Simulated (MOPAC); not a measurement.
**MNDOD run of C8H10O (3,5-Dimethylphenol)**

Aim: the vertical ionisation energy of C8H10O (3,5-Dimethylphenol) at MNDOD, from 2 runs. 

The results are computed with MOPAC 23.2.5.

4 further runs of the same task are left out: 4 set aside as unsound or not needed.

### Step 1. The system as given

The species is C8H10O (19 atoms), meant as a singlet with charge 0. SMILES: `Cc1cc(C)cc(O)c1`. Geometry: optimised at MNDOD. This is one conformer, not always the lowest.

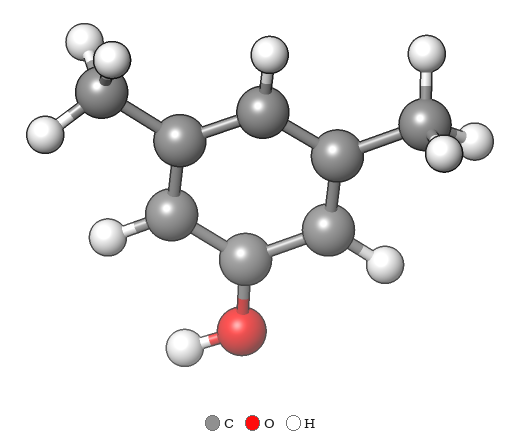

Viewed from a chosen angle; carbon grey, oxygen red, hydrogen white.

### Step 2. The harmonic vibrations at MNDOD

File c8h10o.mop:

```
mndod thermo(200,600,200) force aux(precision=9) threads=1
3,5-Dimethylphenol, MNDOD

C      2.272006 +1    -1.310821 +1    -0.760352 +1
C      1.004458 +1    -0.702597 +1    -0.218851 +1
C      0.415742 +1     0.415960 +1    -0.847893 +1
C     -0.765079 +1     1.016541 +1    -0.350997 +1
C     -1.378488 +1     2.197949 +1    -1.056863 +1
C     -1.369604 +1     0.479559 +1     0.803757 +1
C     -0.790536 +1    -0.644643 +1     1.450987 +1
O     -1.426377 +1    -1.108434 +1     2.560112 +1
C      0.393959 +1    -1.231307 +1     0.939184 +1
H      2.339113 +1    -2.396356 +1    -0.541502 +1
H      3.159427 +1    -0.819658 +1    -0.307037 +1
H      2.349279 +1    -1.198025 +1    -1.861214 +1
H      0.883993 +1     0.829424 +1    -1.743692 +1
H     -0.611815 +1     2.830631 +1    -1.549478 +1
H     -2.086578 +1     1.853368 +1    -1.840460 +1
H     -1.939868 +1     2.853650 +1    -0.360150 +1
H     -2.282696 +1     0.923317 +1     1.203689 +1
H     -0.997994 +1    -1.862865 +1     2.941576 +1
H      0.838084 +1    -2.094079 +1     1.438559 +1
```

On the command line:

```sh
mopac c8h10o.mop
```

c8h10o.out:

```text
MOPAC v23.2.5
MNDOD CALCULATION RESULTS
[...]
           Empirical Formula: C8 H10 O  =    19 atoms
      MOLECULAR POINT GROUP   :   C1
[...]
 DIPOLE           X         Y         Z       TOTAL
 POINT-CHG.    -0.455     0.126     0.013     0.472
 HYBRID        -0.645    -0.459     0.010     0.792
 SUM           -1.100    -0.332     0.022     1.149
          GRADIENT NORM =   0.18688
[...]
          ZERO POINT ENERGY     105.556 KCAL/MOL
[...]
 FREQUENCY            53.42         C  1 -- H 11         +33.4% (999.0%)      0.0%
[...]
 FREQUENCY            59.99         C  5 -- H 15         +33.4% (999.0%)      0.0%
[...]
 FREQUENCY          3394.48         C  3 -- H 13         +96.2% ( 99.1%)    100.0%
[...]
 FREQUENCY          3399.75         C  9 -- H 19         +95.2% ( 98.6%)    100.0%
[...]
 FREQUENCY          3404.62         C  6 -- H 17         +96.2% ( 99.1%)    100.0%
[...]
 FREQUENCY          3992.62         O  8 -- H 18         +99.6% (100.0%)     99.9%
[...]
   TEMP. (K)   PARTITION FUNCTION   H.O.F.    ENTHALPY  HEAT CAPACITY ENTROPY
                                   KCAL/MOL   CAL/MOLE    CAL/K/MOL  CAL/K/MOL
 298.00  VIB.     0.3202D+03                  3940.5380    26.7941    24.6875
         ROT.     0.5299D+06                   888.3052     2.9809    29.1737
         INT.     0.1696D+09                  4828.8432    29.7750    53.8612
         TRA.     0.1306D+28                  1480.5087     4.9681    40.3126
         TOT.                      -41.556    6309.3519    34.7431    94.1738
 200.00  VIB.     0.3624D+02                  1757.5953    17.8621    15.9228
         ROT.     0.2913D+06                   596.1780     2.9809    27.9850
[...]
           FORCE CONSTANT IN CARTESIAN COORDINATES (Millidynes/A)
    ATOM   CHEMICAL       X               Y               Z
   NUMBER   SYMBOL  FORCE CONSTANT  FORCE CONSTANT  FORCE CONSTANT
      1       C        9.363904        9.224297        8.761815
      2       C       12.171604       11.155999        2.944032
      3       C       11.268694       11.785295        2.506094
      4       C       11.297431       11.966669        2.948371
      5       C        9.265094        9.324746        8.758734
      6       C       12.119072       11.224800        2.433406
      7       C       12.466810       13.929959        2.511015
      8       O        8.000779       13.286422        0.314980
      9       C       11.363838       11.972121        2.394478
     10       H        1.573381        4.213676        1.765130
[...]
 * JOB ENDED NORMALLY *
[...]
```

It took 0.78 s on 1 thread of Arm Neoverse N1, shared host.

### Step 3. The doublet cation: a single-point energy at MNDOD

File calc.mop:

```
MNDOD CHARGE=1 DISP 1SCF DOUBLET UHF AUX(PRECISION=9) THREADS=1
C8H10O energy

C 2.272006 1 -1.310821 1 -0.760352 1
C 1.004458 1 -0.702597 1 -0.218851 1
C 0.415742 1 0.415960 1 -0.847893 1
C -0.765079 1 1.016541 1 -0.350997 1
C -1.378488 1 2.197949 1 -1.056863 1
C -1.369604 1 0.479559 1 0.803757 1
C -0.790536 1 -0.644643 1 1.450987 1
O -1.426377 1 -1.108434 1 2.560112 1
C 0.393959 1 -1.231307 1 0.939184 1
H 2.339113 1 -2.396356 1 -0.541502 1
H 3.159427 1 -0.819658 1 -0.307037 1
H 2.349279 1 -1.198025 1 -1.861214 1
H 0.883993 1 0.829424 1 -1.743692 1
H -0.611815 1 2.830631 1 -1.549478 1
H -2.086578 1 1.853368 1 -1.840460 1
H -1.939868 1 2.853650 1 -0.360150 1
H -2.282696 1 0.923317 1 1.203689 1
H -0.997994 1 -1.862865 1 2.941576 1
H 0.838084 1 -2.094079 1 1.438559 1
```

On the command line:

```sh
mopac calc.mop
```

calc.out:

```text
MOPAC v23.2.5
MNDOD CALCULATION RESULTS
[...]
           Empirical Formula: C8 H10 O  =    19 atoms
      MOLECULAR POINT GROUP   :   C1
[...]
     SCF FIELD WAS ACHIEVED
[...]
                              SUM =        150.15500 KCAL/MOL = FINAL HEAT OF FORMATION
          TOTAL ENERGY            =      -1478.88347 EV
          ELECTRONIC ENERGY       =      -6751.52414 EV
          CORE-CORE REPULSION     =       5272.64067 EV
          COSMO AREA              =        168.83 SQUARE ANGSTROMS
          COSMO VOLUME            =        164.25 CUBIC ANGSTROMS
          IONIZATION POTENTIAL    =         14.805059 EV
          ALPHA SOMO LUMO (EV)    =        -14.929 -5.933
          BETA  SOMO LUMO (EV)    =        -14.805 -7.851
          NO. OF ALPHA ELECTRONS  =         24
          NO. OF BETA  ELECTRONS  =         23
          MOLECULAR WEIGHT        =        122.1664         POINT GROUP:  C1
[...]
                             CARTESIAN COORDINATES
   1    C        2.272006000    -1.310821000    -0.760352000
   2    C        1.004458000    -0.702597000    -0.218851000
   3    C        0.415742000     0.415960000    -0.847893000
   4    C       -0.765079000     1.016541000    -0.350997000
   5    C       -1.378488000     2.197949000    -1.056863000
   6    C       -1.369604000     0.479559000     0.803757000
   7    C       -0.790536000    -0.644643000     1.450987000
   8    O       -1.426377000    -1.108434000     2.560112000
   9    C        0.393959000    -1.231307000     0.939184000
  10    H        2.339113000    -2.396356000    -0.541502000
  11    H        3.159427000    -0.819658000    -0.307037000
  12    H        2.349279000    -1.198025000    -1.861214000
  13    H        0.883993000     0.829424000    -1.743692000
[...]
              NET ATOMIC CHARGES AND DIPOLE CONTRIBUTIONS
  ATOM NO.   TYPE          CHARGE      No. of ELECS.   s-Pop       p-Pop
    1          C           0.037201        3.9628     1.21272     2.75008
    2          C           0.010275        3.9897     1.21700     2.77273
    3          C           0.070103        3.9299     1.22654     2.70335
    4          C          -0.046105        4.0461     1.21621     2.82989
    5          C           0.045520        3.9545     1.21169     2.74279
    6          C          -0.010890        4.0109     1.22133     2.78956
    7          C           0.282586        3.7174     1.21559     2.50183
    8          O          -0.110562        6.1106     1.80756     4.30300
    9          C          -0.110104        4.1101     1.22060     2.88951
   10          H           0.034748        0.9653     0.96525
   11          H           0.045283        0.9547     0.95472
   12          H           0.037840        0.9622     0.96216
[...]
 DIPOLE           X         Y         Z       TOTAL
 POINT-CHG.    -0.038    -0.842     0.938     1.261
 HYBRID         0.397    -0.673     0.331     0.849
 SUM            0.358    -1.515     1.269     2.008
[...]
                    (S**2)  =    0.991636
[...]
 * JOB ENDED NORMALLY *
[...]
```

Run time: 0.06 s. Hardware: 1 thread of Arm Neoverse N1, shared host.

### Step 4. What came out

Level: MNDOD.

| quantity | value |
| --- | --- |
| run 2, MNDOD: heat of formation | -41.6 kcal/mol |
| run 2, MNDOD: lowest harmonic wavenumber | 53 cm⁻¹ |
| run 2, MNDOD: highest harmonic wavenumber | 3993 cm⁻¹ |
| run 2, MNDOD: zero-point energy | 441.6 kJ/mol |
| doublet cation: total energy | -54.34797 Eh |
| doublet cation: HOMO energy (over α and β) | -14.80 eV |
| doublet cation: LUMO energy (over α and β) | -7.85 eV |
| doublet cation: heat of formation | 150.2 kcal/mol |
| doublet cation: ⟨S²⟩ | 0.992 |
| vertical ionisation energy (to the doublet cation) | 8.313 eV |

What this shows: The vertical ionisation energy comes to 8.31 eV (192 kcal/mol). All 51 modes (run 2, MNDOD) are real, so the shape is a minimum at this level. ⟨S²⟩ (doublet cation) is 0.99 where a pure doublet has 0.75: the reference is spin-contaminated.
